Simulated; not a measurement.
**Single-point calculation, with input and output: Mn$_{3}$Br**

The run: single-point calculation of Mn$_{3}$Br (Pm-3m, 4 atoms in the cell). Method and program: DFT, PBE, plane waves, PAW, spin-polarised.

The structure was made by swapping elements on the sites of another compound; it need not be a known phase. Figures and captions count atoms from 1; the log counts them from 0 in places.

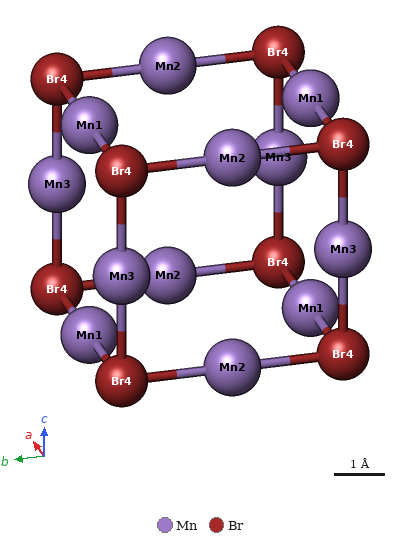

The structure as given in the input (ball-and-stick view of the cell of the calculation, seen at an oblique angle; atoms are numbered from 1 in the order of the input). Near neighbours in the crystal (not all of them lie inside the picture): Mn has 2 Br at 2.31 Å; Br has 6 Mn at 2.31 Å.

**The input**
```yaml
crystal:
  lattice:
    - [4.6273716901, 0.0, 0.0]
    - [0.0, 4.6273716901, 0.0]
    - [0.0, 0.0, 4.6273716901]
  atoms:
    - { symbol: Mn, position: [0.5, 0.0, 0.0], spin: 3.62 }
    - { symbol: Mn, position: [0.0, 0.5, 0.0], spin: 3.62 }
    - { symbol: Mn, position: [0.0, 0.0, 0.5], spin: 3.62 }
    - { symbol: Br, position: [0.0, 0.0, 0.0], spin: 1.0 }
basis:
  ecutwfc: 420
kpoints:
  mp_grid: { grid: [10, 10, 10] }
hamiltonian:
  xc: pbe
scf:
  occupations: { method: methfessel_paxton, width: 0.001 }
output:
  forces: true
  eigenvalues: true
  stress: true
magnetization:
  spin_polarized: true
```

Launched with:
```bash
dft run input.yaml --threads 1 --pin off --max-ram 2560MiB --backend cpu --events-out ev --progress --plain --runs-dir out
```

**What the program printed**
```
Engine: dft, x86_64-unknown-linux-gnu
Pseudopotentials: kind: paw
Pseudopotential: Mn, paw, valence charge 15, recommended cutoff 420 eV (normal), Mn.paw
Pseudopotential: Br, paw, valence charge 7, recommended cutoff 420 eV (normal), Br.paw
Functional definition: PBE
  parameter kappa = 0.804
  parameter beta = 0.06672455060314922
  exchange = pbe_x(kappa = kappa, mu = beta*pi^2/3)
  correlation = pbe_c(beta = beta)
Crystal: 4 atoms, lattice volume = 99.084 Å³
Basis set: ecut = 420 eV, 1935 PW (Γ), exchange–correlation on 64×64×64 points (8 copies of the dense FFT grid, shifted against one another)
Bands: 39, of which v1, the nominal top of the filled ones, is band 26 counted from 1 (25 counted from 0)
Symmetry: 48 space group operations
Space group: Pm-3m (ITA 221), of the structure as read, at distance tolerance 4.6e-5 Å
Magnetic group: BNS 221.92 (UNI 1594), of the structure as read, at distance tolerance 4.6e-5 Å
k-points: 56 of 1000
Non-local potential: Mn, projectors of the file, l = 0: 3, l = 1: 2, l = 2: 3, l = 3: 1
Non-local potential: Br, projectors of the file, l = 0: 2, l = 1: 2, l = 2: 2
PAW form: soft (Blöchl's): semilocal exchange-correlation on the pseudo side does not see the compensation charge
PAW one-centre angular grid: Mn, 590 points (default); XC on 64 Gauss nodes
PAW one-centre angular grid: Br, 110 points (default); XC on 64 Gauss nodes
Initial density: superposition of atomic densities (chi_scale 0.1, normalization cell, long waves kept (reshape's long-wave potential 0.01 eV rms))
Starting moments: Σ|m| = 11.86 μB on 4 of 4 sites
Initial wavefunctions: pseudopotential atomic-orbital guess
Functional: x = pbe(κ = 0.804, μ = 0.2195149727645171), c = pbe(β = 0.06672455060314922)
SCF iter   1: F=—  HF=-14471.411024 eV  |F-HF|=—  |Δ(HF+E_count)|=         —  Δρ=8.69e-2 (↑8.69e-2 ↓3.87e-2)  dr2=1.41e1  dr2_m=8.15e-1  M=10.368 μB ∫|m|=10.958 μB  β_m=0.30  ethr=3.10e-3  ⟨swp⟩=7.1  Hψ=18917  notcnv=0  defer=1
Mixer restart at iter 1: flushing history
preconditioner: auto → Resta (q_TF=auto, 2.450 Å⁻¹)  ε∞=8.8  [insulator: Δε(μ)=0.003 eV  Ē_g=7.046 eV  σ=0.001 eV  W_gap=0.75  n_scr=26 (ndim 8)  ℏωp=19.7 eV  f_vac=0.089  D(μ)=5.46/eV (n_scr^D=56)  ε∞_Penn≈8.8]
spin=Collinear: Resta preconditioning applied to the charge; magnetization (m = ρ↑ − ρ↓) channel mixes plain (no charge-response kernel on spin).
SCF iter   2: F=—  HF=-14472.146020 eV  |F-HF|=—  |Δ(HF+E_count)|=   7.35e-1  Δρ=3.73e-2 (↑3.73e-2 ↓1.72e-2)  dr2=3.23e0  dr2_m=2.65e-1  M=10.246 μB ∫|m|=10.896 μB  β_m=0.40  ethr=3.10e-3  ⟨swp⟩=3.0  Hψ=9944  notcnv=0  defer=366
SCF iter   3: F=—  HF=-14472.715311 eV  |F-HF|=—  |Δ(HF+E_count)|=   5.69e-1  Δρ=1.37e-2 (↑1.37e-2 ↓9.65e-3)  dr2=5.25e-1  dr2_m=5.44e-2  M=10.102 μB ∫|m|=10.877 μB  β_m=0.54  ethr=3.10e-3  ⟨swp⟩=2.8  Hψ=7953  notcnv=0  defer=367
SCF iter   4: F=—  HF=-14473.043778 eV  |F-HF|=—  |Δ(HF+E_count)|=   3.28e-1  Δρ=3.43e-3 (↑3.43e-3 ↓2.83e-3)  dr2=2.24e-2  dr2_m=1.32e-3  M=10.038 μB ∫|m|=10.917 μB  β_m=0.77  ethr=1.01e-3  ⟨swp⟩=3.0  Hψ=8503  notcnv=0  defer=369
SCF iter   5: F=—  HF=-14473.076008 eV  |F-HF|=—  |Δ(HF+E_count)|=   3.22e-2  Δρ=8.25e-4 (↑6.10e-4 ↓8.25e-4)  dr2=2.47e-3  dr2_m=1.30e-4  M=10.036 μB ∫|m|=10.939 μB  β_m=0.84  ethr=4.30e-5  ⟨swp⟩=3.0  Hψ=8262  notcnv=0  defer=370
SCF iter   6: F=—  HF=-14473.077460 eV  |F-HF|=—  |Δ(HF+E_count)|=   1.45e-3  Δρ=2.00e-4 (↑2.00e-4 ↓1.52e-4)  dr2=1.76e-4  dr2_m=6.90e-6  M=10.036 μB ∫|m|=10.951 μB  β_m=0.92  ethr=4.74e-6  ⟨swp⟩=2.8  Hψ=7310  notcnv=0  defer=370
SCF iter   7: F=—  HF=-14473.077478 eV  |F-HF|=—  |Δ(HF+E_count)|=   1.79e-5  Δρ=1.44e-4 (↑1.44e-4 ↓4.43e-5)  dr2=4.18e-5  dr2_m=3.27e-6  M=10.036 μB ∫|m|=10.955 μB  β_m=0.96  ethr=3.39e-7  ⟨swp⟩=2.1  Hψ=5866  notcnv=0  defer=370
SCF iter   8: F=—  HF=-14473.077466 eV  |F-HF|=—  |Δ(HF+E_count)|=         —  Δρ=6.35e-5 (↑6.35e-5 ↓5.09e-5)  dr2=1.11e-5  dr2_m=1.21e-7  M=10.036 μB ∫|m|=10.956 μB  β_m=0.96  ethr=8.03e-8  ⟨swp⟩=2.1  Hψ=6596  notcnv=0  defer=370
Mixer restart at iter 8: flushing history
iteration 8: the input's own smearing fills from here on; a Gaussian of 0.001 eV has filled iterations ahead of it
SCF iter   9: F=—  HF=-14473.077472 eV  |F-HF|=—  |Δ(HF+E_count)|=   5.30e-6  S|Δr|=    0.00e0  Δρ=1.23e-4 (↑1.23e-4 ↓8.44e-5)  dr2=3.27e-5  dr2_m=4.25e-7  M=10.036 μB ∫|m|=10.955 μB  β_m=0.66  ethr=2.14e-8  ⟨swp⟩=2.3  Hψ=7799  notcnv=0  defer=370  recentre
SCF iter  10: F=—  HF=-14473.077466 eV  |F-HF|=—  |Δ(HF+E_count)|=   6.14e-6  S|Δr|=    0.00e0  Δρ=1.46e-5 (↑1.46e-5 ↓1.15e-5)  dr2=7.68e-7  dr2_m=9.11e-9  M=10.036 μB ∫|m|=10.956 μB  β_m=0.79  ethr=2.14e-8  ⟨swp⟩=2.1  Hψ=7550  notcnv=0  defer=370
SCF iter  11: F=—  HF=-14473.077466 eV  |F-HF|=—  |Δ(HF+E_count)|=   2.59e-7  S|Δr|=    0.00e0  Δρ=5.00e-6 (↑5.00e-6 ↓4.89e-6)  dr2=1.64e-7  dr2_m=3.62e-10  M=10.036 μB ∫|m|=10.955 μB  β_m=0.89  ethr=1.48e-9  ⟨swp⟩=2.0  Hψ=5156  notcnv=0  defer=370
SCF iter  12: F=-14473.077466 eV  HF=-14473.077466 eV  |F-HF|=4.73e-9  |Δ(HF+E_count)|=   7.04e-8  S|Δr|=    0.00e0  Δρ=1.41e-6 (↑1.03e-6 ↓1.41e-6)  dr2=8.72e-9  dr2_m=1.23e-10  M=10.036 μB ∫|m|=10.955 μB  ethr=1.92e-10  ⟨swp⟩=11.2  Hψ=16823  notcnv=0
SCF 1 converged in 12 iterations: F = -14473.077466 eV  dr2 = 8.72e-9
  greatest PAW one-centre occupation: 1.004 electrons in one spin orbital (limit 2), on the Mn atom at site 2 (counted from 0), in its partial waves of l = 1
```

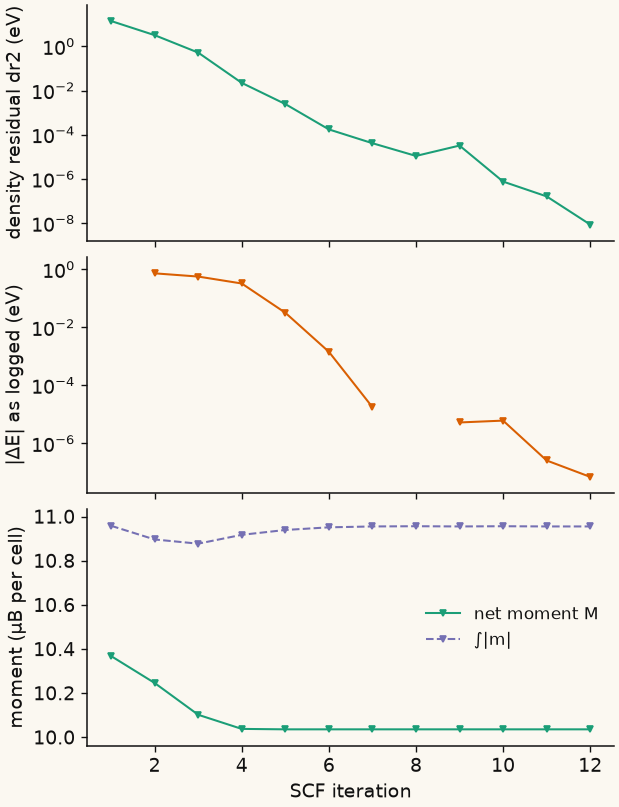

Convergence of the self-consistent field: density residual dr2, size of the energy change and magnetic moment against the SCF iteration. The residual comes down, with one marked jump up, by a factor of about 3, at step 9. The net moment goes from 10.4 to 10.0 μB per cell.

```
this state was not tested for a lower state beside it, because cold or Methfessel-Paxton smearing, or corrected tetrahedra, fill the levels in a way that the test cannot read (fill_not_monotonic; see scf.lower_state_search)
SCF converged after 12 iterations
Magnetization: 10.0360 μB (31.0180 up, 20.9820 down)
Absolute magnetization: 10.9563 μB (∫|ρ↑−ρ↓|, with the PAW one-centre terms)
Spin contamination: 0.4411 ħ² per cell (⟨S²⟩ above its minimum at these occupations)
Per-site moments (μB) at R_I (Å): [(3.243182541035189, 0.9543954110831251), (3.243182541035191, 0.9543954110831251), (3.243182541035187, 0.9543954110831251), (-0.038357717554468415, 0.9543954110831251)]
Free energy (F): -14473.077466 eV
Harris-Foulkes:  -14473.077466 eV  (|F-HF|=4.73e-9)
Internal energy: -14473.077463 eV  (E = F + TS)
E sigma→0 (E₀):  -14473.077465 eV
Entropy (-TS):   -0.000003 eV (-0.001 meV/atom)
Fermi energy:    7.537854 eV
--- Per-component energies (eV) ---
  E_band       = -1064.869523
  E_kinetic    = 1049.170969
  E_local      = -8669.190624  (includes V_loc(G=0)·N_el)
  E_nonlocal   = 826.098702
  E_hartree    = 3602.237075
  E_xc         = -596.799275
  E_vxc        = -528.591009  (∫ρ·V_xc dr)
  E_paw        = -6170.799048  (= ΣΔE_a)
  E_vpaw       = -946.833278  (= ΣTr[D̂ρ^β])
  E_aug_tail   = -0.000028  (compensation charges beyond the density's cutoff)
  E_ewald      = -4513.795234
  E_smearing   = -0.000003  (= −TS)
  E_closure    = 0.000000  (closes the sum)
  Σ components = -14473.077466   (vs F -14473.077466, Δ=0.00e0)
--- Forces (eV/Å), atoms counted from 1 ---
  atom   1  Mn    -0.00000000    -0.00000000    -0.00000000
  atom   2  Mn     0.00000000    -0.00000000    -0.00000000
  atom   3  Mn     0.00000000     0.00000000    -0.00000000
  atom   4  Br    -0.00000000    -0.00000000     0.00000000
  max |Σ_I F_I| component: 7.52e-29 eV/Å
--- Stress (GPa, compression-positive) ---
        0.016152       0.000000       0.000000
       -0.000000       0.016152       0.000000
       -0.000000      -0.000000       0.016152
  P = ⅓ Tr σ = 0.0162 GPa (0.162 kbar)
--- Band table (eV; the first three rows and the last of 112) ---
  k-point 0 ↑: bands = ["-73.2503", "-73.2465", "-73.2465", "-42.0957", "-42.0957", "-42.0957", "-42.0909", "-42.0909", "-42.0909", "-41.9503", "-41.9503", "-41.9503", "-12.0498", "0.2563", "0.2563", "0.2563", "3.8086", "4.1692", "4.1692", "4.1692", "4.7660", "4.7660", "5.0362", "5.0362", "5.5564", "5.5564", "5.5564", "6.0157", "6.0764", "6.0764", "6.0764", "7.5537", "9.8201", "9.8201", "12.1688", "12.1688", "12.1688", "15.1527", "15.1527"]
  k-point 1 ↑: bands = ["-73.2502", "-73.2466", "-73.2465", "-42.0955", "-42.0955", "-42.0955", "-42.0910", "-42.0910", "-42.0909", "-41.9505", "-41.9504", "-41.9504", "-12.0327", "0.0578", "0.2372", "0.2372", "3.8767", "4.1767", "4.2207", "4.2207", "4.7927", "4.8180", "5.0411", "5.1312", "5.5479", "5.5548", "5.5548", "5.9971", "6.0667", "6.0667", "6.0764", "7.6254", "9.7028", "9.8430", "12.1711", "12.1711", "12.2402", "14.7705", "14.7705"]
  k-point 2 ↑: bands = ["-73.2500", "-73.2468", "-73.2465", "-42.0952", "-42.0951", "-42.0951", "-42.0913", "-42.0913", "-42.0910", "-41.9509", "-41.9506", "-41.9506", "-11.9875", "-0.3946", "0.1885", "0.1885", "4.0533", "4.1970", "4.3575", "4.3575", "4.8627", "4.8668", "5.0600", "5.3666", "5.5254", "5.5522", "5.5522", "5.9424", "6.0383", "6.0383", "6.0765", "7.7597", "9.5332", "9.9099", "12.1529", "12.1529", "12.4791", "14.0538", "14.2363"]
  k-point 55 ↓: bands = ["-69.5571", "-69.5571", "-69.5571", "-38.7323", "-38.6686", "-38.6686", "-38.3133", "-38.3133", "-38.3133", "-38.2876", "-38.2876", "-38.2876", "-11.4965", "-1.0891", "-1.0891", "-1.0891", "7.2262", "7.6999", "7.6999", "7.6999", "7.7245", "7.7245", "7.7245", "8.0351", "8.0351", "8.0351", "9.2346", "9.2346", "9.3475", "9.3475", "9.3475", "9.9972", "9.9972", "9.9972", "13.0884", "13.9701", "14.3581", "14.3581", "14.3581"]
```

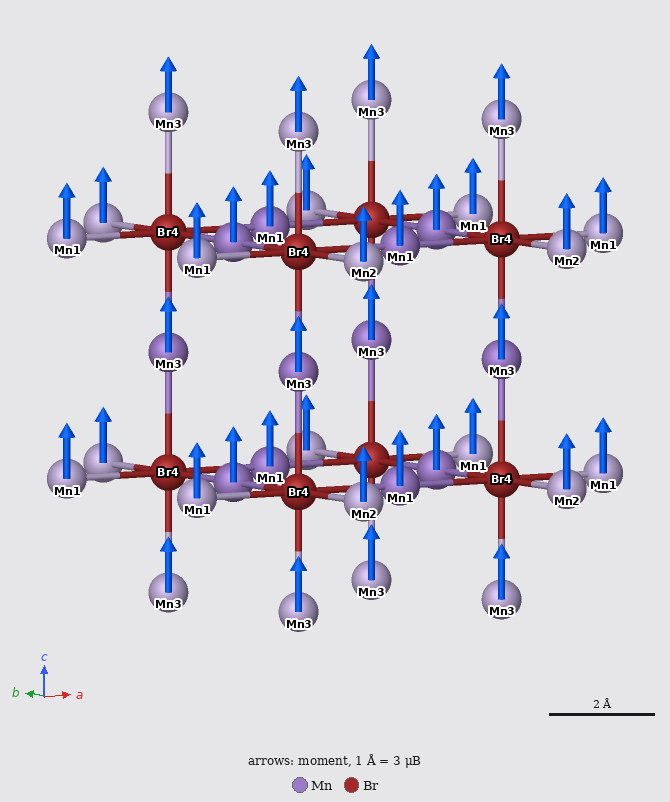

Magnetic moments of the sites as blue arrows (ball-and-stick view of the cell of the calculation, seen at an oblique angle; neighbours outside the cell are drawn fainter; atoms are numbered from 1 in the order of the input); small moments hardly show. The run is collinear, so the axis drawn is arbitrary. Site moments: all 3 Mn atoms (3.24 μB). They are counted near the atoms and needn't add up to the moment of the cell.

**Key numbers**

```json
{"quantity": "outcome", "value": "converged"}
{"quantity": "space group (tolerance 0.01 Å)", "value": "Pm-3m (221)"}
{"quantity": "electrons treated", "value": "52"}
{"quantity": "free energy", "value": "−14473.0775 eV"}
{"quantity": "Fermi energy", "value": "7.538 eV"}
{"quantity": "gap on the k-point mesh", "value": "none (metallic)"}
{"quantity": "net moment of the cell", "value": "10.04 μB"}
{"quantity": "integrated absolute moment", "value": "10.96 μB"}
{"quantity": "pressure", "value": "0.02 GPa"}
{"quantity": "largest force (length of the vector)", "value": "under 0.001 eV/Å"}
{"quantity": "hardware", "value": "1 thread of Intel Xeon (Granite Rapids), 192 GiB of memory available, shared host"}
{"quantity": "wall time", "value": "17 s"}
{"quantity": "peak memory", "value": "0.66 GiB"}
```

**Remarks**

Settings chosen away from the usual ones: scf.occupations.method set to methfessel_paxton (from gaussian); scf.occupations.width set to 0.001 (from 0.1). The program warns: the state was not tested for a lower one.
